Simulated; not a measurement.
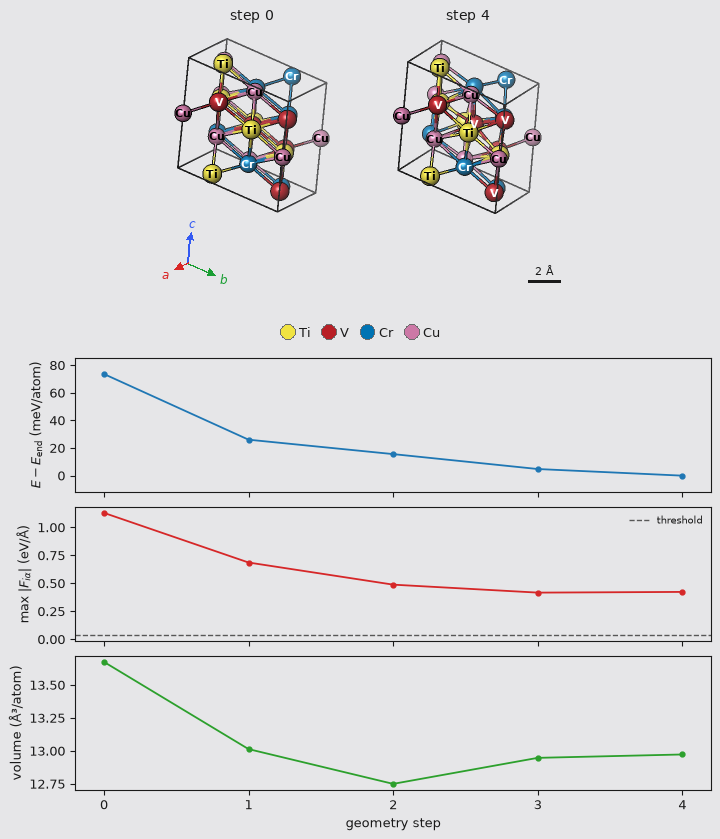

First and last geometry of a relaxation of solid TiVCrCu (a generated structure, set up in P1) (coarse preliminary run), with the history of the run. Style: ball-and-stick. Shown: the cell of the calculation (origin shifted), slightly off an axis.

Case: elements placed on the fcc lattice with unlike neighbours.

Method: DFT PBEsol, scalar-relativistic, plane waves, PAW. Settings: plane-wave cutoff 420 eV; k-point mesh 2 × 2 × 2; occupations gaussian; smearing width 0.1 eV; mesh shifted by (0.5, 0.5, 0.5); collinear spin; cell and atoms relaxed; force threshold 0.04 eV/Å; at most 50 steps.

**Did the run converge, and what did it change?**

The run was cut off at its time limit before the relaxation converged, so the last structure is only a point on the way. The atom that moves furthest relative to the cell is a V atom (0.42 Å roughly along [0 1 1]). Largest moves by element: V 0.42 Å, Cr 0.26 Å, Ti 0.23 Å, Cu 0.12 Å. Cell: a 7.102 → 6.923 Å (−2.5 %), b 7.102 → 6.873 Å (−3.2 %), c 7.102 → 7.003 Å (−1.4 %), α 106.6° → 107.3°, β 106.6° → 109.4°, γ 115.4° → 110.8°. Volume −5.1 %. Near-neighbour distances that change, for instance: Ti–Ti 3.785 → 3.175 Å, Cr–V 2.693 → 3.131 Å, Cr–V 2.695 → 2.291 Å, Cr–V 2.710 → 3.063 Å. The space group stays P1 (No. 1). The energy falls by 73.6 meV per atom in 4 geometry steps. The largest force component goes from 1.1 to 0.42 eV/Å. The pressure goes from −6.76 to −0.03 GPa. The program noted that the starting moments weren't kept.

| step | E − E(0), meV/atom | largest force component, eV/Å | pressure, GPa | volume, Å³/atom |
| --- | --- | --- | --- | --- |
| 0 | 0.00 | 1.1299 | -6.76 | 13.675 |
| 1 | -47.58 | 0.6864 | -1.21 | 13.014 |
| 2 | -58.03 | 0.4886 | 3.08 | 12.750 |
| 3 | -68.84 | 0.4173 | 0.19 | 12.947 |
| 4 | -73.64 | 0.4236 | -0.03 | 12.973 |

Limits of the set-up: the k-point mesh is coarse for a cell with partly filled bands.

The PBEsol cell relaxation behind this (20 atoms in its input) was stopped at its time limit after 8.1 min of wall time on 4 threads of Arm Neoverse V2, with a peak memory of 1.4 GiB. Command: `dft run input.yaml --threads 4 --pin off --max-ram 9216MiB --backend cpu --events-out ev --progress --plain --runs-dir out`. The host was shared, and the program was a development build.
